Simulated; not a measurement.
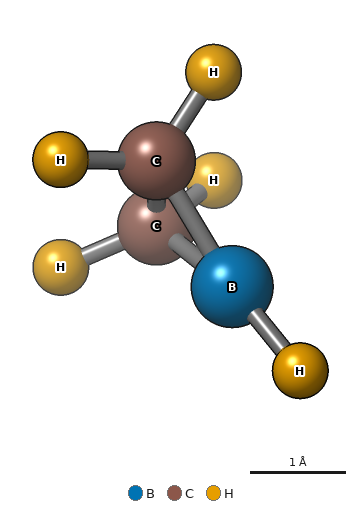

This is the input geometry for a relaxation of C2H5B. The picture is a ball-and-stick view, seen from a free direction.

Computed with an electronic-structure code, RKS PBE-D4/def2-SVP.

Input file:
```yaml
crystal:
  periodic: [false, false, false]
  atoms:
    - {symbol: B, position_ang: [-0.939356, -0.092261, -0.532146]}
    - {symbol: C, position_ang: [0.175764, 0.633387, 0.261761]}
    - {symbol: C, position_ang: [0.406325, -0.576078, 0.067160]}
    - {symbol: H, position_ang: [-2.049549, -0.201733, -1.158264]}
    - {symbol: H, position_ang: [0.861758, 1.281273, -0.335408]}
    - {symbol: H, position_ang: [-0.039544, 0.843213, 1.336830]}
    - {symbol: H, position_ang: [0.338512, -1.163996, 1.014182]}
    - {symbol: H, position_ang: [1.246090, -0.723805, -0.654114]}
basis:
  gaussian: {orbitals: def2-SVP}
hamiltonian: {xc: pbe, dispersion: d4}
relax: {f_tol: 0.03, max_steps: 250}
```

Run as
```bash
dft run in.yaml --threads 2 --pin off --events-out ev --progress --plain --max-ram 4352MiB
```

Where does the relaxation end?

The largest moves after the best rigid fit, 0.27 Å, are those of H5, H6, H7 and H8. Largest moves by element: H 0.27 Å, C 0.15 Å, B 0.07 Å. Among the contacts that change: C2–C3 1.247 → 1.548 Å, B1–H4 1.279 → 1.204 Å, B1–C2 1.549 → 1.537 Å, C2–H5 1.117 → 1.105 Å. Among the angles between lasting bonds that change: C2–B1–C3 47.4° → 60.5°, H7–C3–H8 121.6° → 112.0°, C3–C2–H5 111.5° → 118.1°. After 4 geometry steps the energy has fallen by 56.9 kcal/mol. Largest force component: 15 eV/Å at the start, 0.025 eV/Å at the end. Cost: 4 s on 2 threads of Arm Neoverse V2 (shared host).

History of the run:

| step | E − E(0), kcal/mol | largest force component, eV/Å |
| --- | --- | --- |
| 0 | 0.00 | 15.1523 |
| 1 | -50.49 | 3.6921 |
| 2 | -56.52 | 0.7020 |
| 3 | -56.85 | 0.2223 |
| 4 | -56.87 | 0.0247 |

The structure at the end:

```xyz
8

B    -0.8773   -0.0867   -0.4967
C     0.1317    0.7783    0.2758
C     0.4167   -0.7241    0.0346
H    -1.9216   -0.1899   -1.0878
H     0.7481    1.5187   -0.2655
H    -0.0994    1.1064    1.3054
H     0.3763   -1.4076    0.9020
H     1.2255   -0.9951   -0.6679
```

The end point in the same view:

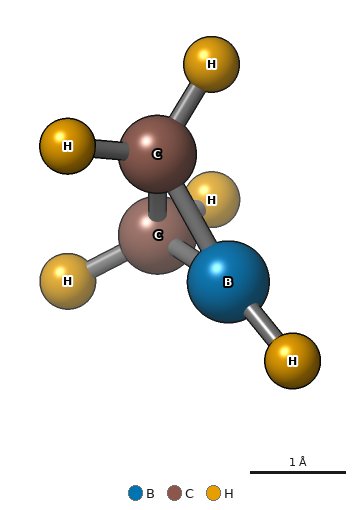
